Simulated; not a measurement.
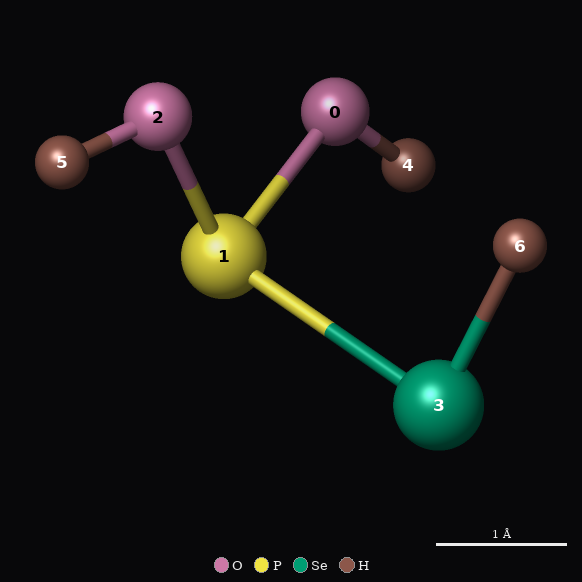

The structure as it stands in the input. Atoms are numbered from 0, in the order of the input.

Input file:

```yaml
crystal:
  periodic: [false, false, false]
  atoms:
    - {symbol: O, position_ang: [-1.058775, 1.011621, 0.154392]}
    - {symbol: P, position_ang: [-0.509902, -0.482938, 0.496363]}
    - {symbol: O, position_ang: [0.804369, 0.090308, 1.264924]}
    - {symbol: Se, position_ang: [0.323139, -1.153362, -1.547569]}
    - {symbol: H, position_ang: [-1.793351, 0.974152, -0.466590]}
    - {symbol: H, position_ang: [1.216925, -0.602357, 1.790152]}
    - {symbol: H, position_ang: [1.078695, 0.094476, -1.737273]}
basis:
  gaussian: {orbitals: def2-SVP}
hamiltonian: {xc: {name: revPBE}, dispersion: d4}
md: {timestep: 1 fs, n_steps: 50, ensemble: nve, temperature: 1500, initial_velocities: maxwell_boltzmann, seed: 257}
```

Command:

```sh
dft run in.yaml --threads 2 --pin off --events-out ev --progress --plain --max-ram 4352MiB
```

Result (its end):

```
mean field -78759.30910729 eV, -2894.3512247158 hartree, gradient 6.0e-5 eV, S^2 0.000000; 1 other end points of the search recorded, 0 dependent functions left out
the calculation of the forces begins
reference -78759.30914187 eV, -2894.3512259866 hartree; 34, 34 occupied and 59, 59 virtual orbitals, 1013 factors
md step    50: t =    50.00 fs  T =   856.1 K  F+E_penalty+E_count = -78759.78296884 eV  E_kin = 0.553289 eV  conserved = -78759.22967954 eV  (29 SCF iters, 5 dispersion substeps)
Total energy: -78759.78300342 eV, -2894.3686400773 hartree
Atom 0 at    -1.230744     1.065218     0.177745 Å, force     1.341006     2.354183     0.780548 eV/Å
Atom 1 at    -0.557166    -0.363045     0.615664 Å, force    -0.063770    -1.835849    -0.704148 eV/Å
Atom 2 at     0.839269     0.067812     1.403798 Å, force     0.356085     0.177720     0.547502 eV/Å
Atom 3 at     0.382732    -1.211900    -1.640313 Å, force    -1.381843     1.223234     0.784966 eV/Å
Atom 4 at    -0.674710     1.883199     0.493782 Å, force    -1.044300    -1.685869    -0.849549 eV/Å
Atom 5 at     1.020207    -0.609469     2.103251 Å, force    -0.080507     0.418907    -0.374234 eV/Å
Atom 6 at    -0.884135    -0.399015    -1.985495 Å, force     0.873329    -0.652326    -0.185086 eV/Å
Dipole moment:     0.039729     0.274724     0.680578 e Å
```

The calculation finished and met its thresholds.

Timing: the calculation behind this (7 atoms in its input) needed 33 s on 2 threads of Intel Xeon Platinum 8581C. The host was shared with other jobs. The program was a development build.
